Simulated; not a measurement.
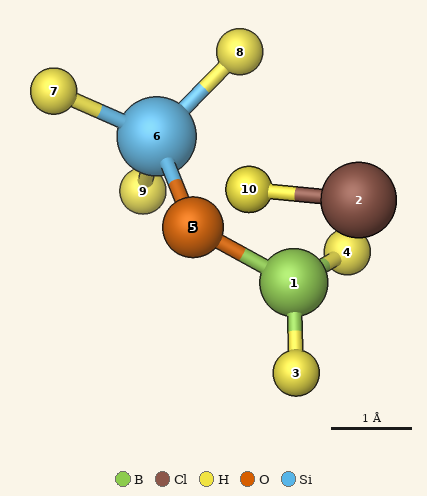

The input geometry (ball-and-stick view, seen at a tilt; atoms are numbered from 1 in the order of the input).

# Molecular dynamics of BSiH₆ClO (part 1 of 4)

- system: BSiH₆ClO
- method: RKS LDA/6-31G*

It belongs to a series of runs on one base structure; here: dynamics from the highest image of the converged band. Figures and captions count atoms from 1; the log counts them from 0 in places.

## Input
```yaml
crystal:
  periodic: [false, false, false]
  atoms:
    - { symbol: B, position_ang: [0.034202, -0.314381, -0.016532] }
    - { symbol: Cl, position_ang: [-0.159158, -0.030088, 2.143894] }
    - { symbol: H, position_ang: [0.96001, 0.414342, -0.260531] }
    - { symbol: H, position_ang: [-1.079867, -0.110204, -0.447291] }
    - { symbol: O, position_ang: [0.387036, -1.717242, 0.225575] }
    - { symbol: Si, position_ang: [-0.721617, -2.894672, -0.270361] }
    - { symbol: H, position_ang: [-0.132754, -4.21311, 0.12014] }
    - { symbol: H, position_ang: [-2.036374, -2.673584, 0.417764] }
    - { symbol: H, position_ang: [-0.882639, -2.806124, -1.754968] }
    - { symbol: H, position_ang: [0.291562, -1.278434, 1.560711] }
basis:
  gaussian: { orbitals: "6-31G*" }
hamiltonian:
  xc: lda
md:
  timestep: 0.5
  n_steps: 200
  ensemble: nve
  temperature: 100.0
  initial_velocities: maxwell_boltzmann
  seed: 3605
```

Run as:
```bash
dft run input.yaml --threads 1 --pin off --max-ram 2048MiB --backend cpu --events-out ev --progress --plain --runs-dir out
```

## What the program printed
```
Engine: dft, x86_64-unknown-linux-gnu
Functional definition: SPW92
  exchange = slater_x
  correlation = pw_c
985 factors; their error is unknown
mean field evaluation 1: about -23120.8381 eV, gradient 4.7e1 eV
mean field evaluation 2: about -23099.9344 eV, gradient 1.1e2 eV
mean field evaluation 4: about -23125.1595 eV, gradient 4.4e0 eV
mean field evaluation 8: about -23125.2111 eV, gradient 6.8e-2 eV
mean field evaluation 16: about -23125.1460 eV, gradient 5.5e-5 eV
mean field -23125.14596872 eV, -849.8334395635 hartree, gradient 5.5e-5 eV, S^2 0.000000; 0 other end points of the search recorded, 0 dependent functions left out
the calculation of the forces begins
reference -23125.14600108 eV, -849.8334407526 hartree; 25, 25 occupied and 55, 55 virtual orbitals, 985 factors
md step     0: t =     0.00 fs  T =   100.0 K  F+E_penalty+E_count = -23125.14596872 eV  E_kin = 0.103408 eV  conserved = -23125.04256072 eV  (24 SCF iters)
these checks for a lower state are left out or cut short: starts, cluster_reference, orbital_swaps, neighbouring_geometries, increment
985 factors; their error is unknown
mean field -23125.14442788 eV, -849.8333829386 hartree, gradient 1.8e-5 eV, S^2 0.000000; 0 other end points of the search recorded, 0 dependent functions left out
the calculation of the forces begins
reference -23125.14446026 eV, -849.8333841287 hartree; 25, 25 occupied and 55, 55 virtual orbitals, 985 factors
md step     1: t =     0.50 fs  T =    98.5 K  F+E_penalty+E_count = -23125.14442788 eV  E_kin = 0.101877 eV  conserved = -23125.04255070 eV  (29 SCF iters)
[... from here on the SCF iterations and repeated set-up lines of each step are left out, up to the last step ...]
md step     2: t =     1.00 fs  T =    94.4 K  F+E_penalty+E_count = -23125.14017575 eV  E_kin = 0.097658 eV  conserved = -23125.04251802 eV  (29 SCF iters)
md step     3: t =     1.50 fs  T =    88.3 K  F+E_penalty+E_count = -23125.13373487 eV  E_kin = 0.091267 eV  conserved = -23125.04246760 eV  (29 SCF iters)
md step     4: t =     2.00 fs  T =    80.7 K  F+E_penalty+E_count = -23125.12590154 eV  E_kin = 0.083493 eV  conserved = -23125.04240886 eV  (29 SCF iters)
md step     5: t =     2.50 fs  T =    72.8 K  F+E_penalty+E_count = -23125.11760642 eV  E_kin = 0.075255 eV  conserved = -23125.04235181 eV  (29 SCF iters)
md step     6: t =     3.00 fs  T =    65.2 K  F+E_penalty+E_count = -23125.10975168 eV  E_kin = 0.067445 eV  conserved = -23125.04230651 eV  (22 SCF iters)
md step     7: t =     3.50 fs  T =    58.8 K  F+E_penalty+E_count = -23125.10305389 eV  E_kin = 0.060774 eV  conserved = -23125.04228028 eV  (22 SCF iters)
md step     8: t =     4.00 fs  T =    53.8 K  F+E_penalty+E_count = -23125.09793010 eV  E_kin = 0.055654 eV  conserved = -23125.04227591 eV  (22 SCF iters)
md step     9: t =     4.50 fs  T =    50.4 K  F+E_penalty+E_count = -23125.09445247 eV  E_kin = 0.052161 eV  conserved = -23125.04229150 eV  (22 SCF iters)
md step    10: t =     5.00 fs  T =    48.4 K  F+E_penalty+E_count = -23125.09237708 eV  E_kin = 0.050056 eV  conserved = -23125.04232066 eV  (22 SCF iters)
md step    11: t =     5.50 fs  T =    47.3 K  F+E_penalty+E_count = -23125.09123774 eV  E_kin = 0.048882 eV  conserved = -23125.04235623 eV  (22 SCF iters)
md step    12: t =     6.00 fs  T =    46.5 K  F+E_penalty+E_count = -23125.09047006 eV  E_kin = 0.048081 eV  conserved = -23125.04238947 eV  (22 SCF iters)
md step    13: t =     6.50 fs  T =    45.6 K  F+E_penalty+E_count = -23125.08954309 eV  E_kin = 0.047129 eV  conserved = -23125.04241388 eV  (29 SCF iters)
md step    14: t =     7.00 fs  T =    44.1 K  F+E_penalty+E_count = -23125.08806300 eV  E_kin = 0.045637 eV  conserved = -23125.04242567 eV  (29 SCF iters)
md step    15: t =     7.50 fs  T =    42.0 K  F+E_penalty+E_count = -23125.08583501 eV  E_kin = 0.043411 eV  conserved = -23125.04242404 eV  (29 SCF iters)
md step    16: t =     8.00 fs  T =    39.1 K  F+E_penalty+E_count = -23125.08287857 eV  E_kin = 0.040468 eV  conserved = -23125.04241075 eV  (29 SCF iters)
md step    17: t =     8.50 fs  T =    35.8 K  F+E_penalty+E_count = -23125.07940147 eV  E_kin = 0.037012 eV  conserved = -23125.04238932 eV  (29 SCF iters)
md step    18: t =     9.00 fs  T =    32.3 K  F+E_penalty+E_count = -23125.07574472 eV  E_kin = 0.033381 eV  conserved = -23125.04236421 eV  (25 SCF iters)
md step    19: t =     9.50 fs  T =    29.0 K  F+E_penalty+E_count = -23125.07231199 eV  E_kin = 0.029972 eV  conserved = -23125.04233997 eV  (29 SCF iters)
md step    20: t =    10.00 fs  T =    26.3 K  F+E_penalty+E_count = -23125.06949717 eV  E_kin = 0.027177 eV  conserved = -23125.04232048 eV  (29 SCF iters)
md step    21: t =    10.50 fs  T =    24.5 K  F+E_penalty+E_count = -23125.06762193 eV  E_kin = 0.025314 eV  conserved = -23125.04230842 eV  (29 SCF iters)
md step    22: t =    11.00 fs  T =    23.8 K  F+E_penalty+E_count = -23125.06689198 eV  E_kin = 0.024587 eV  conserved = -23125.04230488 eV  (29 SCF iters)
md step    23: t =    11.50 fs  T =    24.2 K  F+E_penalty+E_count = -23125.06737813 eV  E_kin = 0.025069 eV  conserved = -23125.04230941 eV  (29 SCF iters)
md step    24: t =    12.00 fs  T =    25.8 K  F+E_penalty+E_count = -23125.06902258 eV  E_kin = 0.026702 eV  conserved = -23125.04232020 eV  (29 SCF iters)
md step    25: t =    12.50 fs  T =    28.4 K  F+E_penalty+E_count = -23125.07166655 eV  E_kin = 0.029332 eV  conserved = -23125.04233465 eV  (29 SCF iters)
md step    26: t =    13.00 fs  T =    31.7 K  F+E_penalty+E_count = -23125.07509086 eV  E_kin = 0.032740 eV  conserved = -23125.04235062 eV  (22 SCF iters)
md step    27: t =    13.50 fs  T =    35.5 K  F+E_penalty+E_count = -23125.07905531 eV  E_kin = 0.036690 eV  conserved = -23125.04236510 eV  (22 SCF iters)
md step    28: t =    14.00 fs  T =    39.6 K  F+E_penalty+E_count = -23125.08333447 eV  E_kin = 0.040957 eV  conserved = -23125.04237746 eV  (22 SCF iters)
md step    29: t =    14.50 fs  T =    43.9 K  F+E_penalty+E_count = -23125.08773493 eV  E_kin = 0.045348 eV  conserved = -23125.04238732 eV  (22 SCF iters)
md step    30: t =    15.00 fs  T =    48.1 K  F+E_penalty+E_count = -23125.09210279 eV  E_kin = 0.049708 eV  conserved = -23125.04239478 eV  (21 SCF iters)
md step    31: t =    15.50 fs  T =    52.1 K  F+E_penalty+E_count = -23125.09632352 eV  E_kin = 0.053924 eV  conserved = -23125.04239985 eV  (21 SCF iters)
md step    32: t =    16.00 fs  T =    56.0 K  F+E_penalty+E_count = -23125.10032166 eV  E_kin = 0.057919 eV  conserved = -23125.04240230 eV  (22 SCF iters)
md step    33: t =    16.50 fs  T =    59.6 K  F+E_penalty+E_count = -23125.10406260 eV  E_kin = 0.061661 eV  conserved = -23125.04240203 eV  (29 SCF iters)
md step    34: t =    17.00 fs  T =    63.0 K  F+E_penalty+E_count = -23125.10755370 eV  E_kin = 0.065154 eV  conserved = -23125.04239920 eV  (29 SCF iters)
md step    35: t =    17.50 fs  T =    66.2 K  F+E_penalty+E_count = -23125.11083925 eV  E_kin = 0.068444 eV  conserved = -23125.04239482 eV  (29 SCF iters)
md step    36: t =    18.00 fs  T =    69.2 K  F+E_penalty+E_count = -23125.11398391 eV  E_kin = 0.071593 eV  conserved = -23125.04239079 eV  (29 SCF iters)
md step    37: t =    18.50 fs  T =    72.2 K  F+E_penalty+E_count = -23125.11704525 eV  E_kin = 0.074656 eV  conserved = -23125.04238959 eV  (25 SCF iters)
md step    38: t =    19.00 fs  T =    75.1 K  F+E_penalty+E_count = -23125.12004092 eV  E_kin = 0.077649 eV  conserved = -23125.04239194 eV  (29 SCF iters)
md step    39: t =    19.50 fs  T =    77.9 K  F+E_penalty+E_count = -23125.12292777 eV  E_kin = 0.080529 eV  conserved = -23125.04239882 eV  (29 SCF iters)
md step    40: t =    20.00 fs  T =    80.4 K  F+E_penalty+E_count = -23125.12559363 eV  E_kin = 0.083185 eV  conserved = -23125.04240908 eV  (29 SCF iters)
md step    41: t =    20.50 fs  T =    82.6 K  F+E_penalty+E_count = -23125.12787380 eV  E_kin = 0.085453 eV  conserved = -23125.04242063 eV  (29 SCF iters)
md step    42: t =    21.00 fs  T =    84.3 K  F+E_penalty+E_count = -23125.12958441 eV  E_kin = 0.087154 eV  conserved = -23125.04243071 eV  (29 SCF iters)
md step    43: t =    21.50 fs  T =    85.2 K  F+E_penalty+E_count = -23125.13056503 eV  E_kin = 0.088128 eV  conserved = -23125.04243655 eV  (29 SCF iters)
md step    44: t =    22.00 fs  T =    85.4 K  F+E_penalty+E_count = -23125.13072066 eV  E_kin = 0.088284 eV  conserved = -23125.04243635 eV  (29 SCF iters)
md step    45: t =    22.50 fs  T =    84.7 K  F+E_penalty+E_count = -23125.13005262 eV  E_kin = 0.087624 eV  conserved = -23125.04242886 eV  (29 SCF iters)
md step    46: t =    23.00 fs  T =    83.4 K  F+E_penalty+E_count = -23125.12867651 eV  E_kin = 0.086262 eV  conserved = -23125.04241416 eV  (29 SCF iters)
md step    47: t =    23.50 fs  T =    81.6 K  F+E_penalty+E_count = -23125.12682297 eV  E_kin = 0.084430 eV  conserved = -23125.04239319 eV  (29 SCF iters)
md step    48: t =    24.00 fs  T =    79.7 K  F+E_penalty+E_count = -23125.12482277 eV  E_kin = 0.082455 eV  conserved = -23125.04236769 eV  (29 SCF iters)
md step    49: t =    24.50 fs  T =    78.1 K  F+E_penalty+E_count = -23125.12307693 eV  E_kin = 0.080736 eV  conserved = -23125.04234084 eV  (29 SCF iters)
md step    50: t =    25.00 fs  T =    77.1 K  F+E_penalty+E_count = -23125.12200999 eV  E_kin = 0.079694 eV  conserved = -23125.04231628 eV  (29 SCF iters)
md step    51: t =    25.50 fs  T =    77.1 K  F+E_penalty+E_count = -23125.12201133 eV  E_kin = 0.079713 eV  conserved = -23125.04229835 eV  (28 SCF iters)
md step    52: t =    26.00 fs  T =    78.4 K  F+E_penalty+E_count = -23125.12336721 eV  E_kin = 0.081076 eV  conserved = -23125.04229147 eV  (28 SCF iters)
md step    53: t =    26.50 fs  T =    81.1 K  F+E_penalty+E_count = -23125.12619307 eV  E_kin = 0.083894 eV  conserved = -23125.04229917 eV  (28 SCF iters)
md step    54: t =    27.00 fs  T =    85.2 K  F+E_penalty+E_count = -23125.13038016 eV  E_kin = 0.088057 eV  conserved = -23125.04232306 eV  (28 SCF iters)
md step    55: t =    27.50 fs  T =    90.1 K  F+E_penalty+E_count = -23125.13557284 eV  E_kin = 0.093211 eV  conserved = -23125.04236182 eV  (25 SCF iters)
md step    56: t =    28.00 fs  T =    95.5 K  F+E_penalty+E_count = -23125.14119221 eV  E_kin = 0.098782 eV  conserved = -23125.04240992 eV  (28 SCF iters)
md step    57: t =    28.50 fs  T =   100.6 K  F+E_penalty+E_count = -23125.14651908 eV  E_kin = 0.104060 eV  conserved = -23125.04245953 eV  (28 SCF iters)
md step    58: t =    29.00 fs  T =   104.8 K  F+E_penalty+E_count = -23125.15082762 eV  E_kin = 0.108329 eV  conserved = -23125.04249901 eV  (28 SCF iters)
md step    59: t =    29.50 fs  T =   107.4 K  F+E_penalty+E_count = -23125.15355932 eV  E_kin = 0.111042 eV  conserved = -23125.04251768 eV  (28 SCF iters)
md step    60: t =    30.00 fs  T =   108.3 K  F+E_penalty+E_count = -23125.15448894 eV  E_kin = 0.111982 eV  conserved = -23125.04250705 eV  (28 SCF iters)
md step    61: t =    30.50 fs  T =   107.7 K  F+E_penalty+E_count = -23125.15383949 eV  E_kin = 0.111373 eV  conserved = -23125.04246629 eV  (28 SCF iters)
md step    62: t =    31.00 fs  T =   106.3 K  F+E_penalty+E_count = -23125.15228883 eV  E_kin = 0.109886 eV  conserved = -23125.04240331 eV  (28 SCF iters)
md step    63: t =    31.50 fs  T =   104.9 K  F+E_penalty+E_count = -23125.15084520 eV  E_kin = 0.108512 eV  conserved = -23125.04233360 eV  (28 SCF iters)
md step    64: t =    32.00 fs  T =   104.8 K  F+E_penalty+E_count = -23125.15060896 eV  E_kin = 0.108333 eV  conserved = -23125.04227588 eV  (28 SCF iters)
md step    65: t =    32.50 fs  T =   106.6 K  F+E_penalty+E_count = -23125.15248600 eV  E_kin = 0.110240 eV  conserved = -23125.04224612 eV  (27 SCF iters)
md step    66: t =    33.00 fs  T =   110.9 K  F+E_penalty+E_count = -23125.15694510 eV  E_kin = 0.114693 eV  conserved = -23125.04225203 eV  (28 SCF iters)
md step    67: t =    33.50 fs  T =   117.6 K  F+E_penalty+E_count = -23125.16389991 eV  E_kin = 0.121609 eV  conserved = -23125.04229106 eV  (28 SCF iters)
md step    68: t =    34.00 fs  T =   126.1 K  F+E_penalty+E_count = -23125.17274739 eV  E_kin = 0.130395 eV  conserved = -23125.04235222 eV  (28 SCF iters)
md step    69: t =    34.50 fs  T =   135.5 K  F+E_penalty+E_count = -23125.18253598 eV  E_kin = 0.140115 eV  conserved = -23125.04242078 eV  (28 SCF iters)
md step    70: t =    35.00 fs  T =   144.8 K  F+E_penalty+E_count = -23125.19219631 eV  E_kin = 0.149714 eV  conserved = -23125.04248195 eV  (28 SCF iters)
md step    71: t =    35.50 fs  T =   153.0 K  F+E_penalty+E_count = -23125.20076652 eV  E_kin = 0.158241 eV  conserved = -23125.04252555 eV  (28 SCF iters)
md step    72: t =    36.00 fs  T =   159.6 K  F+E_penalty+E_count = -23125.20755802 eV  E_kin = 0.165012 eV  conserved = -23125.04254586 eV  (28 SCF iters)
md step    73: t =    36.50 fs  T =   164.1 K  F+E_penalty+E_count = -23125.21224712 eV  E_kin = 0.169706 eV  conserved = -23125.04254160 eV  (26 SCF iters)
md step    74: t =    37.00 fs  T =   166.7 K  F+E_penalty+E_count = -23125.21489562 eV  E_kin = 0.172380 eV  conserved = -23125.04251605 eV  (27 SCF iters)
md step    75: t =    37.50 fs  T =   167.7 K  F+E_penalty+E_count = -23125.21591052 eV  E_kin = 0.173437 eV  conserved = -23125.04247383 eV  (27 SCF iters)
md step    76: t =    38.00 fs  T =   167.8 K  F+E_penalty+E_count = -23125.21596511 eV  E_kin = 0.173543 eV  conserved = -23125.04242197 eV  (27 SCF iters)
md step    77: t =    38.50 fs  T =   167.8 K  F+E_penalty+E_count = -23125.21588540 eV  E_kin = 0.173516 eV  conserved = -23125.04236895 eV  (27 SCF iters)
md step    78: t =    39.00 fs  T =   168.4 K  F+E_penalty+E_count = -23125.21651333 eV  E_kin = 0.174189 eV  conserved = -23125.04232420 eV  (27 SCF iters)
md step    79: t =    39.50 fs  T =   170.5 K  F+E_penalty+E_count = -23125.21855650 eV  E_kin = 0.176259 eV  conserved = -23125.04229714 eV  (27 SCF iters)
md step    80: t =    40.00 fs  T =   174.2 K  F+E_penalty+E_count = -23125.22244168 eV  E_kin = 0.180146 eV  conserved = -23125.04229519 eV  (28 SCF iters)
md step    81: t =    40.50 fs  T =   179.8 K  F+E_penalty+E_count = -23125.22820065 eV  E_kin = 0.185879 eV  conserved = -23125.04232189 eV  (28 SCF iters)
md step    82: t =    41.00 fs  T =   186.7 K  F+E_penalty+E_count = -23125.23542281 eV  E_kin = 0.193049 eV  conserved = -23125.04237426 eV  (28 SCF iters)
md step    83: t =    41.50 fs  T =   194.2 K  F+E_penalty+E_count = -23125.24330965 eV  E_kin = 0.200869 eV  conserved = -23125.04244070 eV  (28 SCF iters)
md step    84: t =    42.00 fs  T =   201.5 K  F+E_penalty+E_count = -23125.25085183 eV  E_kin = 0.208348 eV  conserved = -23125.04250350 eV  (28 SCF iters)
md step    85: t =    42.50 fs  T =   207.5 K  F+E_penalty+E_count = -23125.25710611 eV  E_kin = 0.214564 eV  conserved = -23125.04254254 eV  (28 SCF iters)
md step    86: t =    43.00 fs  T =   211.7 K  F+E_penalty+E_count = -23125.26150438 eV  E_kin = 0.218962 eV  conserved = -23125.04254235 eV  (28 SCF iters)
md step    87: t =    43.50 fs  T =   214.3 K  F+E_penalty+E_count = -23125.26407992 eV  E_kin = 0.221579 eV  conserved = -23125.04250070 eV  (28 SCF iters)
md step    88: t =    44.00 fs  T =   215.7 K  F+E_penalty+E_count = -23125.26548846 eV  E_kin = 0.223055 eV  conserved = -23125.04243363 eV  (27 SCF iters)
md step    89: t =    44.50 fs  T =   217.0 K  F+E_penalty+E_count = -23125.26676266 eV  E_kin = 0.224393 eV  conserved = -23125.04237012 eV  (27 SCF iters)
md step    90: t =    45.00 fs  T =   219.1 K  F+E_penalty+E_count = -23125.26887167 eV  E_kin = 0.226532 eV  conserved = -23125.04233986 eV  (27 SCF iters)
md step    91: t =    45.50 fs  T =   222.3 K  F+E_penalty+E_count = -23125.27227775 eV  E_kin = 0.229920 eV  conserved = -23125.04235753 eV  (27 SCF iters)
md step    92: t =    46.00 fs  T =   226.6 K  F+E_penalty+E_count = -23125.27671821 eV  E_kin = 0.234303 eV  conserved = -23125.04241486 eV  (26 SCF iters)
md step    93: t =    46.50 fs  T =   231.0 K  F+E_penalty+E_count = -23125.28133028 eV  E_kin = 0.238845 eV  conserved = -23125.04248525 eV  (27 SCF iters)
md step    94: t =    47.00 fs  T =   234.5 K  F+E_penalty+E_count = -23125.28504955 eV  E_kin = 0.242511 eV  conserved = -23125.04253833 eV  (27 SCF iters)
md step    95: t =    47.50 fs  T =   236.5 K  F+E_penalty+E_count = -23125.28707141 eV  E_kin = 0.244518 eV  conserved = -23125.04255347 eV  (27 SCF iters)
md step    96: t =    48.00 fs  T =   236.6 K  F+E_penalty+E_count = -23125.28716558 eV  E_kin = 0.244638 eV  conserved = -23125.04252748 eV  (27 SCF iters)
md step    97: t =    48.50 fs  T =   235.2 K  F+E_penalty+E_count = -23125.28573575 eV  E_kin = 0.243264 eV  conserved = -23125.04247142 eV  (27 SCF iters)
md step    98: t =    49.00 fs  T =   233.3 K  F+E_penalty+E_count = -23125.28365604 eV  E_kin = 0.241252 eV  conserved = -23125.04240425 eV  (27 SCF iters)
md step    99: t =    49.50 fs  T =   231.7 K  F+E_penalty+E_count = -23125.28198650 eV  E_kin = 0.239643 eV  conserved = -23125.04234394 eV  (27 SCF iters)
md step   100: t =    50.00 fs  T =   231.5 K  F+E_penalty+E_count = -23125.28168650 eV  E_kin = 0.239382 eV  conserved = -23125.04230407 eV  (27 SCF iters)
md step   101: t =    50.50 fs  T =   233.2 K  F+E_penalty+E_count = -23125.28339706 eV  E_kin = 0.241106 eV  conserved = -23125.04229129 eV  (27 SCF iters)
md step   102: t =    51.00 fs  T =   236.9 K  F+E_penalty+E_count = -23125.28732411 eV  E_kin = 0.245017 eV  conserved = -23125.04230748 eV  (27 SCF iters)
md step   103: t =    51.50 fs  T =   242.6 K  F+E_penalty+E_count = -23125.29320957 eV  E_kin = 0.250860 eV  conserved = -23125.04234976 eV  (28 SCF iters)
md step   104: t =    52.00 fs  T =   249.5 K  F+E_penalty+E_count = -23125.30037426 eV  E_kin = 0.257962 eV  conserved = -23125.04241254 eV  (28 SCF iters)
md step   105: t =    52.50 fs  T =   256.6 K  F+E_penalty+E_count = -23125.30781173 eV  E_kin = 0.265325 eV  conserved = -23125.04248661 eV  (28 SCF iters)
md step   106: t =    53.00 fs  T =   262.8 K  F+E_penalty+E_count = -23125.31433472 eV  E_kin = 0.271774 eV  conserved = -23125.04256023 eV  (28 SCF iters)
md step   107: t =    53.50 fs  T =   267.1 K  F+E_penalty+E_count = -23125.31877479 eV  E_kin = 0.276157 eV  conserved = -23125.04261758 eV  (28 SCF iters)
```

The LDA/6-31G* dynamics run behind this (10 atoms in its input) needed 2.7 min of wall time on one thread of Intel Xeon 6975P-C (Granite Rapids), with a peak memory of 0.13 GiB. The host was shared, and the program was a development build.
